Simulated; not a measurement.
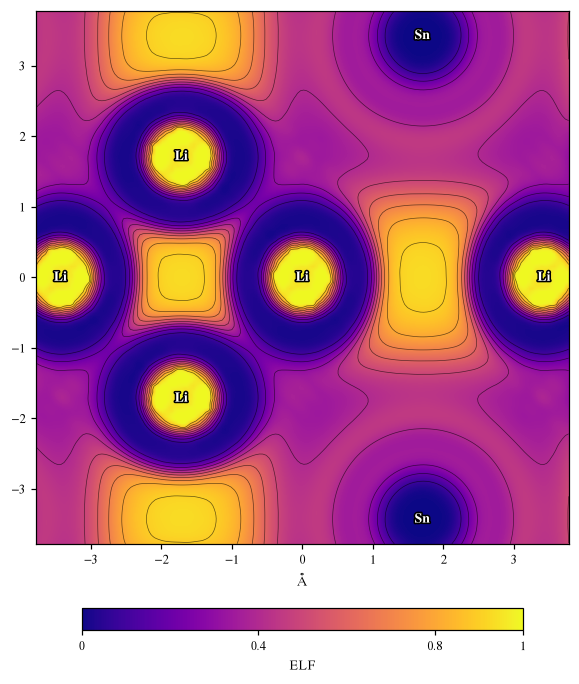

Figure. Li6Sn. ELF on the (001) plane of the conventional cell.

Space group Im-3m; a structure generated by program, which may or may not match a known phase.

Level of theory: DFT PBE, scalar-relativistic, plane waves, PAW.

In a PAW calculation such maps are meaningful between the atoms, not at the nuclei.

```
Li Sn
1.0
     6.85518    0.00000    0.00000
     0.00000    6.85518    0.00000
     0.00000    0.00000    6.85518
Li Sn
12 2
Direct
  0.25000 0.00000 0.50000
  0.75000 0.50000 0.00000
  0.25000 0.50000 0.00000
  0.75000 0.00000 0.50000
  0.50000 0.25000 0.00000
  0.00000 0.75000 0.50000
  0.00000 0.25000 0.50000
  0.50000 0.75000 0.00000
  0.00000 0.50000 0.25000
  0.50000 0.00000 0.75000
  0.50000 0.00000 0.25000
  0.00000 0.50000 0.75000
  0.00000 0.00000 0.00000
  0.50000 0.50000 0.50000
```

**What do the fields say about this system?**

Atoms in the plane: Li and Sn. Li–Li (2.42 Å): the ELF is about 0.30 at the midpoint (no shared electron pair shows on this line). Li–Sn (3.83 Å): the ELF is about 0.40 at the midpoint. The ELF has a maximum of about 0.95 in the space between the atoms, 1.7 Å from four Li atoms, on no atom or two-centre bond. The features right at Li lie inside the PAW spheres, where the map follows smoothed inner orbitals and isn't to be read closely.

The PBE single point behind this (7 atoms in its input) took 88 s on one thread of AMD EPYC 7R13 (Zen 3), with a peak memory of 0.58 GiB. The command was `dft run input.yaml --threads 1 --pin off --max-ram 2560MiB --backend cpu --events-out ev --progress --plain --runs-dir out`. The host was shared, so the time is rough. The program was a development build.
